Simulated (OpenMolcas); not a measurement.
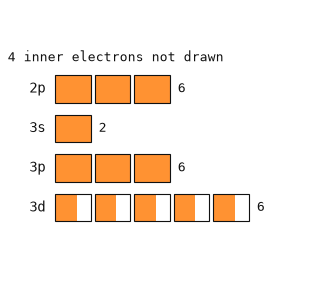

The outer shells of the leading configuration of the lowest level: a box for each of the 2l + 1 orbitals, shaded by the share of the shell that is filled, with the electron count at the right.

**Ni⁴⁺ complex: multiconfigurational calculation (part 1 of 2)**

Ni⁴⁺ with 6 ligands (F; octahedron, 1.76 Å), neutralised by 6 outer point charges of +0.33 e, whose field is part of the energies. Computed at this level: state-averaged CASSCF, active space 6 electrons in the shell 3d, basis ANO-RCC-VDZP on the metal and ANO-RCC-VDZP on the ligands, DKH2 scalar Hamiltonian, spin-orbit coupling by RASSI with atomic mean-field integrals (OpenMolcas).

### Input file
```
&GATEWAY
Coord
7

Ni 0.0 0.0 0.0
F 1.760000 0.000000 0.000000
F 0.000000 1.760000 0.000000
F -1.760000 0.000000 0.000000
F 0.000000 -1.760000 0.000000
F 0.000000 0.000000 1.760000
F 0.000000 0.000000 -1.760000
Basis=Ni.ANO-RCC-VDZP,F.ANO-RCC-VDZP
Group=XYZ
NoMove
AngMom=0.0 0.0 0.0
AMFI
RICD
XField
3 Angstrom 0
4.960000 0.000000 0.000000 0.333333
0.000000 4.960000 0.000000 0.333333
0.000000 0.000000 4.960000 0.333333
&SEWARD
&RASSCF
FileOrb=start.orb
Symmetry=1
Spin=5
nActEl=6 0 0
Inactive=18 21
Ras2=5 0
CIRoot=5 5 1
SDav=5
CIMx=300
Iter=150 100
PrWF=0.3
OrbListing=Nothing
MaxOrb=0
LevShft=1.0
>>> COPY $Project.JobIph JOB001
&RASSCF
FileOrb=start.orb
Symmetry=1
Spin=3
nActEl=6 0 0
Inactive=18 21
Ras2=5 0
CIRoot=45 45 1
SDav=45
CIMx=300
Iter=150 100
PrWF=0.3
OrbListing=Nothing
MaxOrb=0
LevShft=1.0
>>> COPY $Project.JobIph JOB002
&RASSCF
FileOrb=start.orb
Symmetry=1
Spin=1
nActEl=6 0 0
Inactive=18 21
Ras2=5 0
CIRoot=50 50 1
SDav=50
CIMx=300
Iter=150 100
PrWF=0.3
OrbListing=Nothing
MaxOrb=0
LevShft=1.0
>>> COPY $Project.JobIph JOB003
&RASSI
NrOfJobIphs=3 5 45 50
1 2 3 4 5
1 2 3 4 5 6 7 8 9 10 11 12 13 14 15 16 17 18 19 20 21 22 23 24 25 26 27
28 29 30 31 32 33 34 35 36 37 38 39 40 41 42 43 44 45
1 2 3 4 5 6 7 8 9 10 11 12 13 14 15 16 17 18 19 20 21 22 23 24 25 26 27
28 29 30 31 32 33 34 35 36 37 38 39 40 41 42 43 44 45 46 47 48 49 50
IphNames
JOB001
JOB002
JOB003
EJob
SpinOrbit
DIPRint=1.0
SOCoupling=1000.0
Subsets=2
Property=9
'ANGMOM' 1 'ANGMOM' 2 'ANGMOM' 3 'MLTPL  1' 1 'MLTPL  1' 2 'MLTPL  1' 3
'AMFI' 1 'AMFI' 2 'AMFI' 3
SOProperty=3
'ANGMOM' 1 'ANGMOM' 2 'ANGMOM' 3
```

The file start.orb holds starting orbitals from an earlier step. A driver script formed the levels outside the program, from RASSI's spin-orbit matrix and the active-space energies, averaged over the components of each term or state.

Launched with:
```bash
OMP_NUM_THREADS=1 MOLCAS_MEM=2457 MOLCAS_PROJECT=a pymolcas a.inp > a.log  # once for each step of the input, in one work folder
```

### The program's output (extracts)
```
--- SEWARD ---
Basis set label: NI.ANO-RCC...5S4P2D1F.

      Electronic valence basis set:
      ------------------
      Associated Effective Charge  28.000000 au
      Associated Actual Charge     28.000000 au
      Nuclear Model: Point charge

      Shell  nPrim  nBasis  Cartesian Spherical Contaminant
         s      21       5        X
         p      15       4        X
         d      10       2                 X
         f       6       1                 X
                  Relativistic Douglas-Kroll-Hess integrals:
                    - DKH order of Hamiltonian: 2
                    - DKH order of Properties : 0
                  Atomic mean-field integrals
--- RASSCF ---
Wave function specifications:
      -----------------------------

      Number of closed shell electrons          78
      Number of electrons in active shells       6
      Max number of holes in RAS1 space          0
      Max nr of electrons in RAS3 space          0
      Number of inactive orbitals               39
      Number of active orbitals                  5
      Number of secondary orbitals              74
      Spin quantum number                      2.0
      State symmetry                             1
Orbital specifications:
      -----------------------

      Symmetry species                           1   2
                                                ag  au
      Frozen orbitals                            0   0
      Inactive orbitals                         18  21
      Active orbitals                            5   0
      RAS1 orbitals                              0   0
      RAS2 orbitals                              5   0
      RAS3 orbitals                              0   0
      Secondary orbitals                        34  40
      Deleted orbitals                           0   0
      Number of basis functions                 57  61
      Number of CSFs                             5
      Number of root(s) required                 5
      Iter CI   SX   CI       RASSCF       Energy    max ROT     max BLB   max BLB  Level Ln srch  Step   QN
          iter iter root      energy       change     param      element    value   shift minimum  type update
 Nr of preliminary CI iterations:   1
      Total energies have been shifted. Add                -2000.00 au
        1   1    9    0  -114.85805002    0.00E+00  -1.12E-01*  23  29 1  7.98E-01*  2.13   0.00    SX    NO
        2   1   10    0  -116.21048869   -1.35E+00* -1.12E-01*   9  22 2  1.88E-01*  1.57   0.00    SX    NO
        3   1   10    0  -116.51756083   -3.07E-01* -8.78E-02    5  33 2  1.14E-01*  1.29   0.00    SX    NO
        4   1   10    0  -116.59875358   -8.12E-02*  5.48E-02    6  34 2  5.42E-02*  1.16   0.00    SX    NO
        5   1    9    0  -116.62655572   -2.78E-02*  5.69E-02   18  21 1  3.55E-02*  1.09   2.37    LS   YES
        6   1   10    0  -116.64021473   -1.37E-02*  3.13E-02   23  29 1 -3.13E-02*  1.02   1.32    QN   YES
        7   1    9    0  -116.64510913   -4.89E-03*  2.75E-02    4  32 2 -2.05E-02*  1.02   1.57    QN   YES
        8   1    9    0  -116.64711590   -2.01E-03* -1.28E-02    9  22 2 -7.22E-03*  1.00   1.40    QN   YES
        9   1    9    0  -116.64772500   -6.09E-04* -9.59E-03   20  26 1  4.20E-03*  1.00   1.45    QN   YES
       10   1    8    0  -116.64798513   -2.60E-04* -5.74E-03    4  32 2  3.55E-03*  1.00   1.59    QN   YES
       11   1    8    0  -116.64810775   -1.23E-04* -2.88E-03    9  22 2  1.84E-03*  1.00   1.41    QN   YES
       12   1    8    0  -116.64814322   -3.55E-05* -1.13E-03    9  22 2  1.38E-03*  1.00   1.42    QN   YES
       13   1    7    0  -116.64815312   -9.90E-06* -3.05E-04    9  22 2  6.41E-04*  1.00   1.35    QN   YES
       14   1    7    0  -116.64815522   -2.10E-06*  1.07E-04   21  24 2  1.85E-04*  1.00   1.31    QN   YES
       15   1    6    0  -116.64815555   -3.34E-07* -2.07E-05   21  47 2  6.49E-05   1.00   1.25    QN   YES
       16   1    5    0  -116.64815559   -3.88E-08* -9.61E-06    4  32 2  2.60E-05   1.00   1.26    QN   YES
       17   1    5    0  -116.64815560   -5.08E-09  -4.05E-06    6  30 1  9.04E-06   1.00   1.30    QN   YES
      Convergence after 17 iterations
       18   1    5    0  -116.64815560   -9.36E-10  -4.05E-06   18  27 1  3.90E-06   1.00   1.30    QN   YES
      Natural orbitals and occupation numbers for root  1
      sym 1:   1.000000   2.000000   1.000000   1.000000   1.000000
      Natural orbitals and occupation numbers for root  2
      sym 1:   1.000000   1.000000   1.000000   2.000000   1.000000
      Natural orbitals and occupation numbers for root  3
      sym 1:   2.000000   1.000000   1.000000   1.000000   1.000000
::    RASSCF root number  1 Total energy:  -2116.68667698
::    RASSCF root number  2 Total energy:  -2116.68667698
::    RASSCF root number  3 Total energy:  -2116.68667698
::    RASSCF root number  4 Total energy:  -2116.59037353
::    RASSCF root number  5 Total energy:  -2116.59037353
--- RASSCF ---
Wave function specifications:
      -----------------------------

      Number of closed shell electrons          78
      Number of electrons in active shells       6
      Max number of holes in RAS1 space          0
      Max nr of electrons in RAS3 space          0
      Number of inactive orbitals               39
      Number of active orbitals                  5
      Number of secondary orbitals              74
      Spin quantum number                      1.0
      State symmetry                             1
Orbital specifications:
      -----------------------

      Symmetry species                           1   2
                                                ag  au
      Frozen orbitals                            0   0
      Inactive orbitals                         18  21
      Active orbitals                            5   0
      RAS1 orbitals                              0   0
      RAS2 orbitals                              5   0
      RAS3 orbitals                              0   0
      Secondary orbitals                        34  40
      Deleted orbitals                           0   0
      Number of basis functions                 57  61
      Number of CSFs                            45
      Number of root(s) required                45
      Iter CI   SX   CI       RASSCF       Energy    max ROT     max BLB   max BLB  Level Ln srch  Step   QN
          iter iter root      energy       change     param      element    value   shift minimum  type update
 Nr of preliminary CI iterations:   1
      Total energies have been shifted. Add                -2000.00 au
        1   1    9    0  -116.49631168    0.00E+00  -2.12E-02   19  25 1 -2.79E-02*  1.04   0.00    SX    NO
        2   1    9    0  -116.49961043   -3.30E-03* -1.54E-02   19  25 1 -1.42E-02*  1.03   0.00    SX    NO
        3   1    9    0  -116.50112697   -1.52E-03* -1.11E-02   15  19 1 -1.01E-02*  1.02   0.00    SX    NO
        4   1    9    0  -116.50190317   -7.76E-04* -8.36E-03   15  19 1 -7.64E-03*  1.02   0.00    SX    NO
        5   1    9    0  -116.50232228   -4.19E-04* -1.20E-02   15  19 1 -5.69E-03*  1.02   2.50    LS   YES
        6   1    8    0  -116.50270723   -3.85E-04* -1.14E-02   15  19 1 -2.83E-03*  1.01   1.99    LS   YES
        7   1    8    0  -116.50283443   -1.27E-04*  2.29E-03   11  21 1 -2.45E-03*  1.01   1.04    QN   YES
        8   1    8    0  -116.50286976   -3.53E-05* -3.78E-03   19  25 1  2.40E-03*  1.01   1.68    QN   YES
        9   1    8    0  -116.50290458   -3.48E-05*  1.50E-03    7  32 2 -7.54E-04*  1.01   1.27    QN   YES
       10   1    7    0  -116.50290988   -5.31E-06*  7.85E-04   12  24 1  5.98E-04*  1.01   1.46    QN   YES
       11   1    7    0  -116.50291164   -1.76E-06*  1.93E-04   12  24 1  3.70E-04*  1.01   1.37    QN   YES
       12   1    6    0  -116.50291201   -3.64E-07* -6.30E-05   12  24 1  1.42E-04*  1.01   1.25    QN   YES
       13   1    6    0  -116.50291205   -4.62E-08*  2.34E-05   12  24 1  4.51E-05   1.01   1.30    QN   YES
       14   1    5    0  -116.50291206   -7.41E-09   6.76E-06   19  25 1  1.39E-05   1.01   1.30    QN   YES
      Convergence after 14 iterations
       15   1    5    0  -116.50291206   -1.12E-09   6.76E-06   12  30 1  8.88E-06   1.01   1.30    QN   YES
      Natural orbitals and occupation numbers for root  1
      sym 1:   1.966911   1.966911   0.019326   1.025500   1.021351
      Natural orbitals and occupation numbers for root  2
      sym 1:   1.966909   1.025502   1.021350   1.966912   0.019328
      Natural orbitals and occupation numbers for root  3
      sym 1:   1.021350   1.966909   0.019327   1.966912   1.025502
::    RASSCF root number  1 Total energy:  -2116.66773023
::    RASSCF root number  2 Total energy:  -2116.66773023
::    RASSCF root number  3 Total energy:  -2116.66773023
::    RASSCF root number  4 Total energy:  -2116.64036494
::    RASSCF root number  5 Total energy:  -2116.64036494
::    RASSCF root number  6 Total energy:  -2116.64036494
::    RASSCF root number  7 Total energy:  -2116.59214812
::    RASSCF root number  8 Total energy:  -2116.59214812
::    RASSCF root number  9 Total energy:  -2116.59214812
::    RASSCF root number 10 Total energy:  -2116.58625822
::    RASSCF root number 11 Total energy:  -2116.58625822
::    RASSCF root number 12 Total energy:  -2116.58625822
::    RASSCF root number 13 Total energy:  -2116.56744383
::    RASSCF root number 14 Total energy:  -2116.56744383
::    RASSCF root number 15 Total energy:  -2116.56744383
::    RASSCF root number 16 Total energy:  -2116.56349341
::    RASSCF root number 17 Total energy:  -2116.56349341
::    RASSCF root number 18 Total energy:  -2116.55314856
::    RASSCF root number 19 Total energy:  -2116.55314856
::    RASSCF root number 20 Total energy:  -2116.55314856
::    RASSCF root number 21 Total energy:  -2116.50829269
::    RASSCF root number 22 Total energy:  -2116.49549578
::    RASSCF root number 23 Total energy:  -2116.49549577
::    RASSCF root number 24 Total energy:  -2116.48913722
::    RASSCF root number 25 Total energy:  -2116.48913722
::    RASSCF root number 26 Total energy:  -2116.48913722
::    RASSCF root number 27 Total energy:  -2116.46997087
::    RASSCF root number 28 Total energy:  -2116.46997087
::    RASSCF root number 29 Total energy:  -2116.46997087
::    RASSCF root number 30 Total energy:  -2116.46615931
--- RASSCF ---
Wave function specifications:
      -----------------------------

      Number of closed shell electrons          78
      Number of electrons in active shells       6
      Max number of holes in RAS1 space          0
      Max nr of electrons in RAS3 space          0
      Number of inactive orbitals               39
      Number of active orbitals                  5
      Number of secondary orbitals              74
      Spin quantum number                      0.0
      State symmetry                             1
Orbital specifications:
      -----------------------

      Symmetry species                           1   2
                                                ag  au
      Frozen orbitals                            0   0
      Inactive orbitals                         18  21
      Active orbitals                            5   0
      RAS1 orbitals                              0   0
      RAS2 orbitals                              5   0
      RAS3 orbitals                              0   0
      Secondary orbitals                        34  40
      Deleted orbitals                           0   0
      Number of basis functions                 57  61
      Number of CSFs                            50
      Number of root(s) required                50
      Iter CI   SX   CI       RASSCF       Energy    max ROT     max BLB   max BLB  Level Ln srch  Step   QN
          iter iter root      energy       change     param      element    value   shift minimum  type update
 Nr of preliminary CI iterations:   1
      Total energies have been shifted. Add                -2000.00 au
        1   1    9    0  -116.43390554    0.00E+00  -8.68E-03   22  26 1 -8.92E-03*  1.00   0.00    SX    NO
        2   1    9    0  -116.43485620   -9.51E-04* -5.61E-03   22  26 1 -6.11E-03*  0.99   0.00    SX    NO
        3   1    9    0  -116.43529948   -4.43E-04* -4.50E-03   15  22 1 -4.16E-03*  0.99   0.00    SX    NO
        4   1    9    0  -116.43552893   -2.29E-04* -3.11E-03   15  22 1 -2.87E-03*  0.98   0.00    SX    NO
        5   1    8    0  -116.43565465   -1.26E-04* -4.56E-03   15  22 1 -2.34E-03*  0.98   2.50    LS   YES
        6   1    8    0  -116.43576992   -1.15E-04* -4.05E-03    8  34 2 -1.72E-03*  0.98   1.91    LS   YES
        7   1    8    0  -116.43580361   -3.37E-05* -1.89E-03    8  34 2 -3.36E-03*  0.98   1.02    QN   YES
        8   1    8    0  -116.43581943   -1.58E-05*  1.23E-03    8  34 2  1.92E-03*  0.98   0.78    QN   YES
        9   1    7    0  -116.43582812   -8.69E-06*  1.09E-03   10  21 1 -8.16E-04*  0.98   1.89    LS   YES
       10   1    7    0  -116.43583060   -2.48E-06*  7.63E-04    8  34 2 -8.73E-04*  0.98   1.00    QN   YES
       11   1    7    0  -116.43583273   -2.13E-06*  4.25E-04    8  34 2 -3.01E-04*  0.98   1.56    LS   YES
       12   1    7    0  -116.43583305   -3.14E-07* -9.89E-05   12  24 1  2.29E-04*  0.98   1.00    QN   YES
       13   1    7    0  -116.43583322   -1.67E-07* -1.18E-04   12  24 1  1.46E-04*  0.98   2.20    LS   YES
       14   1    6    0  -116.43583328   -6.96E-08* -1.24E-05   12  24 1  4.57E-05   0.98   0.99    QN   YES
       15   1    5    0  -116.43583329   -6.75E-09   1.59E-05   12  24 1  2.68E-05   0.98   1.97    QN   YES
      Convergence after 15 iterations
       16   1    5    0  -116.43583329   -2.49E-09   1.59E-05   12  30 1  6.08E-06   0.98   1.97    QN   YES
      Natural orbitals and occupation numbers for root  1
      sym 1:   0.024280   1.983813   0.024280   1.983813   1.983813
      Natural orbitals and occupation numbers for root  2
      sym 1:   0.998381   1.988758   0.021097   1.005427   1.986338
      Natural orbitals and occupation numbers for root  3
      sym 1:   0.021047   1.988758   0.998431   1.986387   1.005377
::    RASSCF root number  1 Total energy:  -2116.69715953
::    RASSCF root number  2 Total energy:  -2116.63053579
::    RASSCF root number  3 Total energy:  -2116.63053579
::    RASSCF root number  4 Total energy:  -2116.63053579
::    RASSCF root number  5 Total energy:  -2116.58167161
::    RASSCF root number  6 Total energy:  -2116.58167161
::    RASSCF root number  7 Total energy:  -2116.58167161
::    RASSCF root number  8 Total energy:  -2116.53929860
::    RASSCF root number  9 Total energy:  -2116.53929860
::    RASSCF root number 10 Total energy:  -2116.53929860
::    RASSCF root number 11 Total energy:  -2116.53902876
::    RASSCF root number 12 Total energy:  -2116.53902876
::    RASSCF root number 13 Total energy:  -2116.53209316
::    RASSCF root number 14 Total energy:  -2116.50646033
::    RASSCF root number 15 Total energy:  -2116.50646033
::    RASSCF root number 16 Total energy:  -2116.50646033
::    RASSCF root number 17 Total energy:  -2116.50151476
::    RASSCF root number 18 Total energy:  -2116.50151476
::    RASSCF root number 19 Total energy:  -2116.50151476
::    RASSCF root number 20 Total energy:  -2116.49941228
::    RASSCF root number 21 Total energy:  -2116.46021208
::    RASSCF root number 22 Total energy:  -2116.46021208
::    RASSCF root number 23 Total energy:  -2116.44993565
::    RASSCF root number 24 Total energy:  -2116.44993564
::    RASSCF root number 25 Total energy:  -2116.44993564
::    RASSCF root number 26 Total energy:  -2116.42522128
::    RASSCF root number 27 Total energy:  -2116.42522128
::    RASSCF root number 28 Total energy:  -2116.42425426
::    RASSCF root number 29 Total energy:  -2116.42178303
::    RASSCF root number 30 Total energy:  -2116.41113668
```

(Continued in part 2.) Outcome of the run: converged.

The OpenMolcas run behind this (7 atoms in its input) took 62 s of wall time on one thread of Arm Neoverse N1. The host was shared with other jobs.
